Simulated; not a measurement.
# A defect in a wire: Ir wire along [110], 2 atoms a period, Pt in place of one Ir

What does the defect do to the conductance?

Calculated with an electronic-structure code; DFT PBE, plane waves, PAW; relaxation of a wire's period, in the first sound run; inputs show where later runs differ.

## 1. Starting point

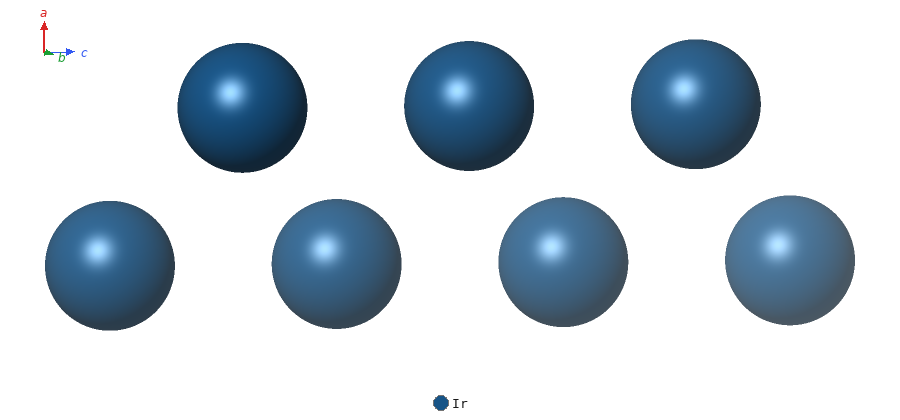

The starting structure, seen from the side, with the c axis across the page (iridium blue). 1×1×3 cells are drawn. Some periodic images of atoms are drawn too.

The cell holds 2 atoms: 2 Ir. Its edges and angles: a = 8.735 Å, b = 8.168 Å, c = 2.737 Å, α = 90.0°, β = 90.0°, γ = 90.0°. Vacuum lies along a and b. The structure's axis is c.

As a file:

```cif
data_structure
_symmetry_space_group_name_H-M 'P 1'
_symmetry_Int_Tables_number 1
_cell_length_a 8.7350
_cell_length_b 8.1680
_cell_length_c 2.7365
_cell_angle_alpha 90.000
_cell_angle_beta 90.000
_cell_angle_gamma 90.000
_cell_volume 195.24
loop_
_atom_site_label
_atom_site_type_symbol
_atom_site_fract_x
_atom_site_fract_y
_atom_site_fract_z
_atom_site_occupancy
Ir1 Ir 0.38924 0.41626 0.00000 1
Ir2 Ir 0.61076 0.58377 0.50000 1
```

## 2. Relaxing the period

Band widths follow the bond lengths, so the wire is relaxed first. The atoms and the third cell vector are free; the box across stays fixed as vacuum. Moments are seeded so that a magnetic state can form if it lies lower. A Fermi-Dirac smearing is set since the result may be a metal. The pressure printed is a third of the stress's trace over the whole box, vacuum included; only the stress along the axis is relaxed.

File input.yaml:

```yaml
crystal:
  lattice:
    - [8.735, 0.0, 0.0]
    - [0.0, 8.168, 0.0]
    - [0.0, 0.0, 2.7365032432]
  atoms:
    - { symbol: Ir, position: [0.389238695, 0.41625857, 0.0], spin: 0.8 }
    - { symbol: Ir, position: [0.610761305, 0.583772236, 0.5], spin: 0.8 }
magnetization:
  spin_polarized: true
kpoints:
  mp_grid: { grid: [1, 1, 30] }
scf:
  occupations: { method: fermi_dirac, width: 0.05 }
hamiltonian:
  xc: pbe
relax:
  cell: { fix: [a, b, alpha, beta, gamma] }
  max_steps: 60
```

On the command line:

```bash
dft run input.yaml --threads 4 --pin off --max-ram 16384MiB --backend cpu --events-out ev --progress --plain --runs-dir out
```

Numbers of over 12 decimals in the logs are rounded to 6 here.

The log of the run:

```text
Engine: dft, aarch64-unknown-linux-gnu
Pseudopotentials: kind: paw
Pseudopotential: Ir, paw, valence charge 17, recommended cutoff 420 eV (normal), Ir.paw
Functional definition: PBE
  parameter kappa = 0.804
  parameter beta = 0.066725
  exchange = pbe_x(kappa = kappa, mu = beta*pi^2/3)
  correlation = pbe_c(beta = beta)
Crystal: 2 atoms, lattice volume = 195.243 Å³
Basis set: ecut = 420 eV, 3827 PW (Γ), exchange–correlation on 120×120×40 points (8 copies of the dense FFT grid, shifted against one another)
Bands: 22, of which v1, the nominal top of the filled ones, is band 17 counted from 1 (16 counted from 0)
Symmetry: 4 space group operations
Space group: P21/m (ITA 11), of the structure as read, at distance tolerance 5.8e-5 Å
Magnetic group: BNS 11.50 (UNI 57), of the structure as read, at distance tolerance 5.8e-5 Å
k-points: 16 of 30
Non-local potential: Ir, projectors of the file, l = 0: 3, l = 1: 2, l = 2: 2, l = 3: 1
PAW form: soft (Blöchl's): semilocal exchange-correlation on the pseudo side does not see the compensation charge
PAW one-centre angular grid: Ir, 590 points (default); XC on 64 Gauss nodes
Initial density: superposition of atomic densities (neutral atoms: chi_scale 0, normalization atom)
Starting moments: Σ|m| = 1.6 μB on 2 of 2 sites
Initial wavefunctions: pseudopotential atomic-orbital guess
Functional: x = pbe(κ = 0.804, μ = 0.219515), c = pbe(β = 0.066725)
SCF iter   1: F=—  HF=-23863.314058 eV  |F-HF|=—  |Δ(HF+E_count)|=         —  Δρ=1.22e-2 (↑1.22e-2 ↓1.16e-2)  dr2=1.81e0  dr2_m=4.46e-2  M=1.769 μB ∫|m|=1.771 μB  β_m=0.30  ethr=3.10e-3  ⟨swp⟩=6.2  Hψ=3222  notcnv=0
Mixer restart at iter 1: flushing history
preconditioner: auto → LDOS  [metal: Δε(μ)=0.009 eV  Ē_g=4.406 eV  σ=0.050 eV  W_gap=0.05  n_scr=20 (ndim 8)  ℏωp=11.3 eV  f_vac=0.630  D(μ)=9.31/eV (n_scr^D=88)]
spin=Collinear: LDOS preconditioning applied to the charge; magnetization (m = ρ↑ − ρ↓) channel mixes plain (no charge-response kernel on spin).
SCF iter   2: F=—  HF=-23863.378180 eV  |F-HF|=—  |Δ(HF+E_count)|=   6.41e-2  Δρ=8.27e-3 (↑8.27e-3 ↓6.68e-3)  dr2=4.29e-1  dr2_m=3.59e-2  M=1.900 μB ∫|m|=1.902 μB  β_m=0.43  ethr=3.10e-3  ⟨swp⟩=2.7  Hψ=1342  notcnv=0
SCF iter   3: F=—  HF=-23863.611972 eV  |F-HF|=—  |Δ(HF+E_count)|=   2.34e-1  Δρ=4.11e-3 (↑4.11e-3 ↓3.60e-3)  dr2=3.71e-2  dr2_m=1.70e-2  M=2.107 μB ∫|m|=2.114 μB  β_m=0.67  ethr=1.26e-3  ⟨swp⟩=2.1  Hψ=1095  notcnv=0
SCF iter   4: F=—  HF=-23863.794330 eV  |F-HF|=—  |Δ(HF+E_count)|=         —  Δρ=8.97e-3 (↑8.97e-3 ↓8.15e-3)  dr2=1.93e-2  dr2_m=1.20e-1  M=3.009 μB ∫|m|=3.024 μB  β_m=0.67  ethr=1.09e-4  ⟨swp⟩=2.6  Hψ=1211  notcnv=0
Mixer restart at iter 4: flushing history
SCF iter   5: F=—  HF=-23863.791308 eV  |F-HF|=—  |Δ(HF+E_count)|=   3.02e-3  Δρ=4.28e-3 (↑4.28e-3 ↓4.07e-3)  dr2=2.60e-3  dr2_m=2.95e-2  M=3.144 μB ∫|m|=3.168 μB  β_m=0.84  ethr=5.68e-5  ⟨swp⟩=2.3  Hψ=1334  notcnv=0
SCF iter   6: F=—  HF=-23863.795599 eV  |F-HF|=—  |Δ(HF+E_count)|=   4.29e-3  Δρ=6.27e-4 (↑6.08e-4 ↓6.27e-4)  dr2=7.77e-4  dr2_m=4.30e-4  M=3.294 μB ∫|m|=3.333 μB  β_m=0.78  ethr=7.65e-6  ⟨swp⟩=2.2  Hψ=1524  notcnv=0
SCF iter   7: F=—  HF=-23863.795833 eV  |F-HF|=—  |Δ(HF+E_count)|=   2.34e-4  Δρ=2.14e-4 (↑1.31e-4 ↓2.14e-4)  dr2=3.06e-5  dr2_m=4.53e-5  M=3.306 μB ∫|m|=3.348 μB  β_m=0.89  ethr=2.29e-6  ⟨swp⟩=2.2  Hψ=1183  notcnv=0
SCF iter   8: F=—  HF=-23863.795955 eV  |F-HF|=—  |Δ(HF+E_count)|=   1.22e-4  Δρ=6.29e-5 (↑6.29e-5 ↓3.75e-5)  dr2=7.93e-6  dr2_m=3.05e-6  M=3.316 μB ∫|m|=3.360 μB  β_m=0.83  ethr=9.00e-8  ⟨swp⟩=2.0  Hψ=1287  notcnv=0
SCF iter   9: F=—  HF=-23863.795955 eV  |F-HF|=—  |Δ(HF+E_count)|=   6.59e-7  Δρ=2.00e-5 (↑1.34e-5 ↓2.00e-5)  dr2=5.93e-7  dr2_m=4.14e-7  M=3.319 μB ∫|m|=3.363 μB  β_m=0.92  ethr=2.33e-8  ⟨swp⟩=2.6  Hψ=1253  notcnv=0
SCF iter  10: F=—  HF=-23863.795956 eV  |F-HF|=—  |Δ(HF+E_count)|=   6.57e-7  Δρ=1.24e-5 (↑9.06e-6 ↓1.24e-5)  dr2=8.75e-7  dr2_m=1.03e-7  M=3.319 μB ∫|m|=3.363 μB  β_m=0.78  ethr=1.74e-9  ⟨swp⟩=2.1  Hψ=1251  notcnv=0
SCF iter  11: F=—  HF=-23863.795956 eV  |F-HF|=—  |Δ(HF+E_count)|=   1.20e-7  Δρ=7.96e-6 (↑3.95e-6 ↓7.96e-6)  dr2=3.34e-8  dr2_m=4.95e-8  M=3.319 μB ∫|m|=3.363 μB  β_m=0.89  ethr=1.74e-9  ⟨swp⟩=2.1  Hψ=1032  notcnv=0
SCF iter  12: F=—  HF=-23863.795956 eV  |F-HF|=—  |Δ(HF+E_count)|=   3.33e-8  Δρ=2.74e-6 (↑1.63e-6 ↓2.74e-6)  dr2=6.29e-9  dr2_m=6.97e-9  M=3.319 μB ∫|m|=3.363 μB  β_m=0.94  ethr=9.82e-11  ⟨swp⟩=2.1  Hψ=1283  notcnv=0
SCF iter  13: F=-23863.795956 eV  HF=-23863.795956 eV  |F-HF|=1.38e-10  |Δ(HF+E_count)|=   8.01e-9  Δρ=5.90e-7 (↑1.74e-7 ↓5.90e-7)  dr2=3.10e-10  dr2_m=1.93e-10  M=3.319 μB ∫|m|=3.363 μB  ethr=1.85e-11  ⟨swp⟩=1.8  Hψ=2424  notcnv=0
SCF 1 converged in 13 iterations: F = -23863.795956 eV  dr2 = 3.10e-10
  greatest PAW one-centre occupation: 1.001 electrons in one spin orbital (limit 2), on the Ir atom at site 1 (counted from 0), in its partial waves of l = 1
relax step   1: F+E_penalty+E_count = -23863.79595579 eV  Δ(F+E_penalty+E_count) = +0.000e0 eV  max|allowed force component| = 2.316e0 eV/Å  Δτ_max = 0.0000 Å  P = -4.643 GPa  Ω = 195.243 Å³  fix = [a, b, alpha, beta, gamma]  reactions: a -3.695, b -1.889 GPa; gamma +2.601 GPa/rad  (13 SCF iters, dr2 threshold 1.00e-7 eV, accepted)
Crystal: 2 atoms, lattice volume = 189.999 Å³
Basis set: ecut = 420 eV, 3727 PW (Γ), exchange–correlation on 120×120×40 points (8 copies of the dense FFT grid, shifted against one another)
Initial density: handed on by an earlier stage of this run
Starting moments: Σ|m| = 1.6 μB on 2 of 2 sites; this step starts from the density that it was given
Initial wavefunctions: those handed on with the density
iter 1 solved again at ethr=1.44e-3 eV; its pass at ethr=3.10e-3 eV (dr2=4.90e-1 eV) is discarded
SCF iter   1: F=—  HF=-23864.559905 eV  |F-HF|=—  |Δ(HF+E_count)|=         —  Δρ=1.25e-2 (↑1.25e-2 ↓1.12e-2)  dr2=5.00e-1  dr2_m=1.74e-1  M=2.409 μB ∫|m|=2.475 μB  β_m=0.30  ethr=1.44e-3  ⟨swp⟩=1.0  Hψ=4293  notcnv=0
preconditioner: auto → LDOS  [metal: Δε(μ)=0.028 eV  Ē_g=5.392 eV  σ=0.050 eV  W_gap=0.14  n_scr=20 (ndim 8)  ℏωp=11.4 eV  f_vac=0.669  D(μ)=4.89/eV (n_scr^D=26)]
spin=Collinear: LDOS preconditioning applied to the charge; magnetization (m = ρ↑ − ρ↓) channel mixes plain (no charge-response kernel on spin).
SCF iter   2: F=—  HF=-23864.460404 eV  |F-HF|=—  |Δ(HF+E_count)|=   9.95e-2  Δρ=7.37e-3 (↑7.37e-3 ↓6.65e-3)  dr2=6.65e-2  dr2_m=6.84e-2  M=2.510 μB ∫|m|=2.565 μB  β_m=0.42  ethr=1.44e-3  ⟨swp⟩=2.2  Hψ=1157  notcnv=0
[...]
relax step   8: F+E_penalty+E_count = -23864.70784440 eV  Δ(F+E_penalty+E_count) = -5.715e-6 eV  max|allowed force component| = 3.340e-3 eV/Å  Δτ_max = 0.0027 Å  P = -0.014 GPa  Ω = 174.164 Å³  energy of the carried Pulay correction = +1.444e-3 eV  fix = [a, b, alpha, beta, gamma]  reactions: a -0.019, b -0.037 GPa; gamma -0.002 GPa/rad  (8 SCF iters, accepted)
relax step   9: F+E_penalty+E_count = -23864.70614145 eV  Δ(F+E_penalty+E_count) = +1.703e-3 eV  max|allowed force component| = 1.701e-1 eV/Å  Δτ_max = 0.1303 Å  P = -0.298 GPa  Ω = 174.219 Å³  energy of the carried Pulay correction = +1.440e-3 eV  fix = [a, b, alpha, beta, gamma]  (12 SCF iters, rejected (line search))
relax step  10: F+E_penalty+E_count = -23864.70785449 eV  Δ(F+E_penalty+E_count) = -1.009e-5 eV  max|allowed force component| = 3.799e-3 eV/Å  Δτ_max = 0.0058 Å  P = -0.016 GPa  Ω = 174.179 Å³  energy of the carried Pulay correction = +1.443e-3 eV  fix = [a, b, alpha, beta, gamma]  reactions: a -0.018, b -0.037 GPa; gamma -0.002 GPa/rad  (12 SCF iters, accepted)
relax step  11: F+E_penalty+E_count = -23864.70760646 eV  Δ(F+E_penalty+E_count) = +2.480e-4 eV  max|allowed force component| = 7.447e-2 eV/Å  Δτ_max = 0.0950 Å  P = -0.156 GPa  Ω = 174.269 Å³  energy of the carried Pulay correction = +1.437e-3 eV  fix = [a, b, alpha, beta, gamma]  (11 SCF iters, rejected (line search))
relax step  12: F+E_penalty+E_count = -23864.70787614 eV  Δ(F+E_penalty+E_count) = -2.165e-5 eV  max|allowed force component| = 4.465e-3 eV/Å  Δτ_max = 0.0121 Å  P = -0.017 GPa  Ω = 174.184 Å³  energy of the carried Pulay correction = +1.443e-3 eV  fix = [a, b, alpha, beta, gamma]  reactions: a -0.018, b -0.037 GPa; gamma -0.002 GPa/rad  (11 SCF iters, accepted)
Basis set: ecut = 420 eV, 3347 PW (Γ), exchange–correlation on 120×120×36 points (8 copies of the dense FFT grid, shifted against one another)
Initial wavefunctions: pseudopotential atomic-orbital guess (no wavefunctions were taken with the density)
iter 1 solved again at ethr=1.04e-6 eV; its pass at ethr=3.10e-3 eV (dr2=3.55e-4 eV) is discarded
SCF iter   1: F=—  HF=-23864.704873 eV  |F-HF|=—  |Δ(HF+E_count)|=         —  Δρ=1.27e-4 (↑1.27e-4 ↓1.22e-4)  dr2=2.14e-5  dr2_m=1.15e-7  M=1.344 μB ∫|m|=1.353 μB  β_m=0.65  ethr=1.04e-6  ⟨swp⟩=3.1  Hψ=5116  notcnv=0
preconditioner: auto → LDOS  [metal: Δε(μ)=0.048 eV  Ē_g=5.511 eV  σ=0.050 eV  W_gap=0.23  n_scr=10 (ndim 8)  ℏωp=11.9 eV  f_vac=0.654  D(μ)=5.07/eV (n_scr^D=30)]
spin=Collinear: LDOS preconditioning applied to the charge; magnetization (m = ρ↑ − ρ↓) channel mixes plain (no charge-response kernel on spin).
SCF iter   2: F=—  HF=-23864.704881 eV  |F-HF|=—  |Δ(HF+E_count)|=   7.82e-6  Δρ=4.15e-5 (↑4.15e-5 ↓3.84e-5)  dr2=1.72e-6  dr2_m=1.67e-7  M=1.345 μB ∫|m|=1.354 μB  β_m=0.56  ethr=6.31e-8  ⟨swp⟩=2.7  Hψ=1275  notcnv=0
SCF iter   3: F=—  HF=-23864.704884 eV  |F-HF|=—  |Δ(HF+E_count)|=   2.29e-6  Δρ=1.39e-5 (↑1.39e-5 ↓1.28e-5)  dr2=3.08e-7  dr2_m=9.45e-8  M=1.345 μB ∫|m|=1.355 μB  β_m=0.68  ethr=5.05e-9  ⟨swp⟩=2.1  Hψ=1034  notcnv=0
SCF iter   4: F=—  HF=-23864.704884 eV  |F-HF|=—  |Δ(HF+E_count)|=   3.40e-7  Δρ=5.82e-6 (↑5.76e-6 ↓5.82e-6)  dr2=6.09e-8  dr2_m=4.13e-8  M=1.345 μB ∫|m|=1.355 μB  β_m=0.80  ethr=9.06e-10  ⟨swp⟩=2.1  Hψ=1039  notcnv=0
SCF iter   5: F=—  HF=-23864.704884 eV  |F-HF|=—  |Δ(HF+E_count)|=   2.38e-8  Δρ=2.80e-6 (↑1.73e-6 ↓2.80e-6)  dr2=2.07e-8  dr2_m=5.04e-9  M=1.346 μB ∫|m|=1.355 μB  β_m=0.74  ethr=1.79e-10  ⟨swp⟩=2.2  Hψ=1174  notcnv=0
SCF iter   6: F=—  HF=-23864.704884 eV  |F-HF|=—  |Δ(HF+E_count)|=   2.23e-9  Δρ=9.82e-7 (↑7.24e-7 ↓9.82e-7)  dr2=1.15e-9  dr2_m=8.63e-10  M=1.346 μB ∫|m|=1.355 μB  β_m=0.87  ethr=6.09e-11  ⟨swp⟩=2.5  Hψ=1228  notcnv=0
SCF iter   7: F=—  HF=-23864.704884 eV  |F-HF|=—  |Δ(HF+E_count)|=   2.16e-9  Δρ=3.92e-7 (↑2.79e-7 ↓3.92e-7)  dr2=1.48e-10  dr2_m=1.45e-10  M=1.346 μB ∫|m|=1.355 μB  β_m=0.89  ethr=3.39e-12  ⟨swp⟩=2.2  Hψ=1133  notcnv=0
SCF iter   8: F=—  HF=-23864.704884 eV  |F-HF|=—  |Δ(HF+E_count)|=  1.02e-10  Δρ=8.82e-8 (↑8.69e-8 ↓8.82e-8)  dr2=4.54e-12  dr2_m=1.03e-11  M=1.346 μB ∫|m|=1.355 μB  β_m=0.95  ethr=1.00e-12  ⟨swp⟩=2.2  Hψ=1055  notcnv=0
SCF iter   9: F=-23864.704884 eV  HF=-23864.704884 eV  |F-HF|=0.00e0  |Δ(HF+E_count)|=  4.37e-11  Δρ=3.67e-8 (↑2.76e-8 ↓3.67e-8)  dr2=2.35e-12  dr2_m=1.00e-12  M=1.346 μB ∫|m|=1.355 μB  ethr=1.00e-12  ⟨swp⟩=5.0  Hψ=3159  notcnv=0
SCF 13 converged in 9 iterations: F = -23864.704884 eV  dr2 = 2.35e-12
relax step  13: F+E_penalty+E_count = -23864.70488387 eV  Δ(F+E_penalty+E_count) = +2.992e-3 eV  max|allowed force component| = 4.711e-3 eV/Å  Δτ_max = 0.0000 Å  P = -0.010 GPa  Ω = 174.184 Å³  fix = [a, b, alpha, beta, gamma]  reactions: a -0.013, b -0.034 GPa; gamma -0.005 GPa/rad  stress off target by 1.52e-2 GPa on what of the cell is left free  SCF on the basis re-selected at this cell (its energy is not comparable with the rows above)  (9 SCF iters)
basis re-selected at this cell: Δ(F+E_penalty+E_count) = +2.992e-3 eV, ΔP = +0.006 GPa vs the last step (what re-selecting the basis moved, of the pressure what is left beyond the Pulay correction that the steps carried, after the strain that the cell walked since its last selection, with what the two solves' SCF thresholds leave and, on support functions, any second-order correction that the steps lacked; it is no measure of the basis error at this ecutwfc). The dense FFT grid was sized anew with the basis: this SCF ran on 60×60×18 points, the steps before it on 60×60×20, so part of this shift can come from that change (see relax.cell in the input reference). [rest of the remark cut]
SCF converged after 9 iterations
Magnetization: 1.3457 μB (17.6728 up, 16.3272 down)
Absolute magnetization: 1.3555 μB (∫|ρ↑−ρ↓|, with the PAW one-centre terms)
Spin contamination: 0.0060 ħ² per cell (⟨S²⟩ above its minimum at these occupations)
Per-site moments (μB) at R_I (Å): [(0.517087, 1.007058), (0.517087, 1.007058)]
Free energy (F): -23864.704884 eV
Harris-Foulkes:  -23864.704884 eV  (|F-HF|=0.00e0)
Internal energy: -23864.663107 eV  (E = F + TS)
E sigma→0 (E₀):  -23864.683996 eV
Entropy (-TS):   -0.041777 eV (-20.888 meV/atom)
Fermi energy:    -0.438974 eV
--- Per-component energies (eV) ---
  E_band       = -1009.799850
  E_kinetic    = 1239.727303
  E_local      = -10785.643433  (includes V_loc(G=0)·N_el)
  E_nonlocal   = 151.477855
  E_hartree    = 4720.716846
  E_xc         = -529.093698
  E_vxc        = -590.566454  (∫ρ·V_xc dr)
  E_paw        = -18448.431978  (= ΣΔE_a)
  E_vpaw       = -466.228806  (= ΣTr[D̂ρ^β])
  E_aug_tail   = 0.000126  (compensation charges beyond the density's cutoff)
  E_ewald      = -213.416127
  E_smearing   = -0.041777  (= −TS)
  E_closure    = -0.000000  (closes the sum)
  Σ components = -23864.704884   (vs F -23864.704884, Δ=0.00e0)
--- Forces (eV/Å), atoms counted from 1 ---
  atom   1  Ir    -0.00471119    -0.00204918     0.00000000
  atom   2  Ir     0.00471119     0.00204918     0.00000000
  max |Σ_I F_I| component: 0.00e0 eV/Å
--- Stress (GPa, compression-positive) ---
       -0.012572       0.005005       0.000000
        0.005005      -0.034031      -0.000000
        0.000000      -0.000000       0.015184
  P = ⅓ Tr σ = -0.0105 GPa (-0.105 kbar)
--- Relaxed structure (12 steps of the walk, 9 accepted, 1 SCFs on fresh bases) ---
  F+E_penalty+E_count = -23864.70488387 eV   max|allowed force component| = 4.711e-3 eV/Å   (the final SCF, on the basis selected at the relaxed cell)
  cell:  # Å, volume = 174.1843 Å³
    - [8.735, 0, 0.0]
    - [0, 8.168, 0.0]
    - [0.0, 0.0, 2.441352]
  atoms:
    - { symbol: Ir, position: [0.393498, 0.424336, 0.0] }
    - { symbol: Ir, position: [0.606502, 0.575695, 0.5] }
```

The job ended after 37 s (4 threads of Arm Neoverse V1, shared host; peak memory 0.52 GiB).

Step by step:

| step | energy less that of the first step (eV) | largest force component (eV/Å) | pressure (GPa) | volume (Å³) |
| --- | --- | --- | --- | --- |
| 1 | 0.0000 | 2.3160 | -4.64 | 195.24 |
| 2 | -0.6696 | 1.2872 | 0.22 | 190.00 |
| 3 | -0.8733 | 0.4053 | -1.02 | 180.48 |
| 4 | -0.9071 | 0.1708 | 0.03 | 175.53 |
| 5 | -0.9026 | 0.1923 | 0.66 | 172.08 |
| 6 | -0.9118 | 0.0250 | -0.08 | 174.29 |
| 7 | -0.9119 | 0.0046 | -0.01 | 174.16 |
| 8 | -0.9119 | 0.0033 | -0.01 | 174.16 |
| 9 | -0.9102 | 0.1701 | -0.30 | 174.22 |
| 10 | -0.9119 | 0.0038 | -0.02 | 174.18 |
| 11 | -0.9116 | 0.0745 | -0.16 | 174.27 |
| 12 | -0.9119 | 0.0045 | -0.02 | 174.18 |
| 13* | -0.9089 | 0.0047 | -0.01 | 174.18 |

Relaxation steps marked * repeat the geometry before them on a plane-wave basis chosen anew for their cell, so energy and pressure can jump there. Relaxation steps 5, 9, 11 were tried and not accepted.

Forces are held to the 4 operations that the run works with; a distortion that breaks them can't arise in this run.

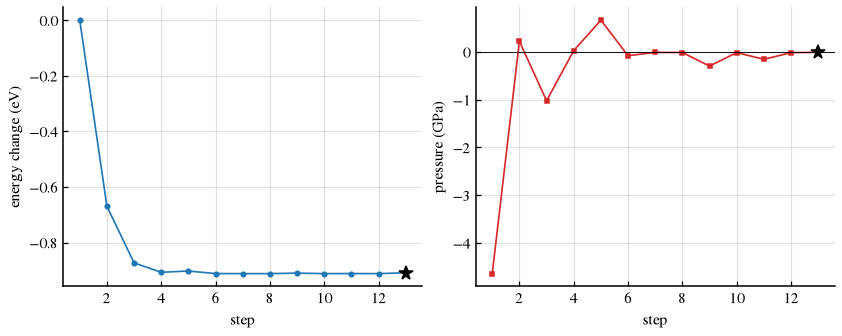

Energy and pressure along the relaxation. Stars mark steps on a basis chosen anew.

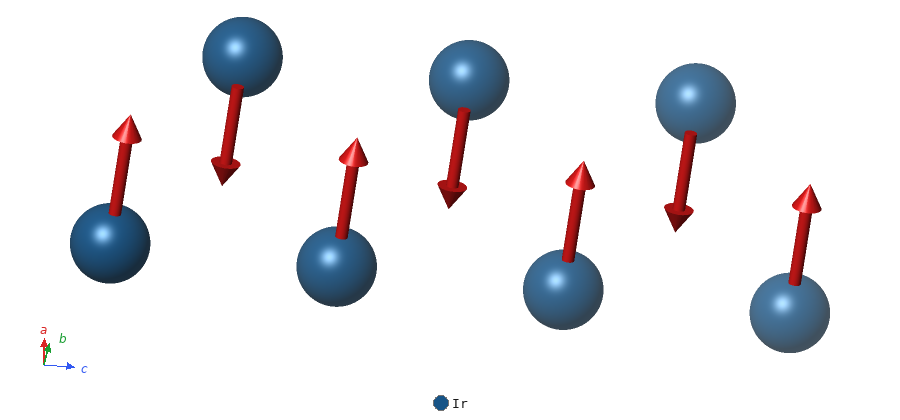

Displacements in the relaxation, exaggerated, measured against the changing cell; the longest in the cell stands for 0.08 Å. 1×1×3 cells are drawn. Some periodic images of atoms are drawn too.

| cell as run | before | after | change |
| --- | --- | --- | --- |
| c (Å) | 2.737 | 2.441 | -10.8 % |

The atoms that moved most (Å, along periodic axes as changes of fractional coordinates times the final cell, across vacuum about the mean position):

| atom | dx | dy | dz | length |
| --- | --- | --- | --- | --- |
| Ir1 | 0.037 | 0.066 | 0.000 | 0.076 |
| Ir2 | -0.037 | -0.066 | 0.000 | 0.076 |

Final coordinates:

```xyz
2
Lattice="8.7350 0.0000 0.0000 0.0000 8.1680 0.0000 0.0000 0.0000 2.4414" Properties=species:S:1:pos:R:3
Ir    3.4372    3.4660    0.0000
Ir    5.2978    4.7023    1.2207
```

This step gave:

```yaml
energy_at_zero_smearing: -23864.6840 eV
total_moment: 1.346 μB
absolute_moment: 1.355 μB
cell_length_along_the_wire: 2.441 Å
```

Site moment by atom:

| atom | site moment (μB) |
| --- | --- |
| Ir1 | 0.517 |
| Ir2 | 0.517 |

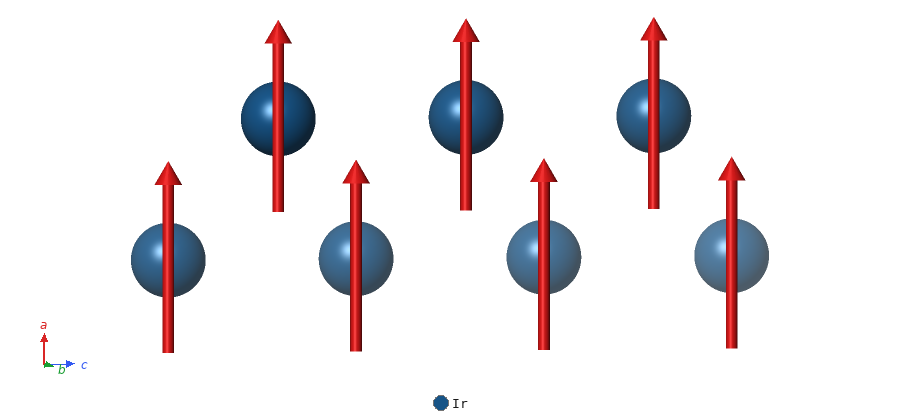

Site moment as arrows, the longest 0.517 μB. Up and down stand for the sign. Arrows give size and sign along the axis of quantisation, drawn up and down the page. 1×1×3 cells are drawn. Some periodic images of atoms are drawn too.

The cell's length comes to 2.441 Å with an absolute moment of 1.36 μB a cell.

(Continued in part 2 of 4.)

[Logs are printed without paths, hosts, clocks, repeated set-up lines and the standing remarks that a program may print on its own settings, such as how far it seeks lower states.]

[Hosts, paths, dates, database ids (printed as entryN), source tags and the programs' standing remarks are cut or masked in the printed files.]
